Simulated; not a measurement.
# Electron bands of 2H-MoS₂ bilayer, 3R (AB)

2H-MoS₂ bilayer, 3R (AB); a = 3.116 Å in the plane. These bands were taken from a PBEsol calculation by the program (a plane-wave cutoff of 420 eV and 18 × 18 × 1 k-points). Zero is the top of the valence band.

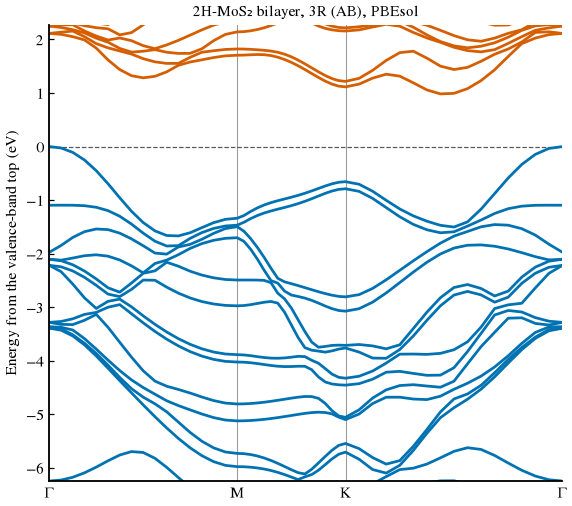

Along this path the valence-band top lies at Γ and the conduction-band bottom between K and Γ (about 44 % of the way from K). That makes an indirect gap of 0.98 eV. Vertical transitions start at 1.77 eV, at K. PBEsol as a rule gives too small a gap, so the measured one is probably larger. The run leaves out spin–orbit coupling, which splits some of these bands by up to a few tenths of an eV.

Run time: 25 s on 4 threads of Arm Neoverse V1, shared host (SCF, bands and DOS, PBEsol-D3(BJ), MoS2, 6 atoms, k-mesh 18×18×1, cutoff 420 eV).
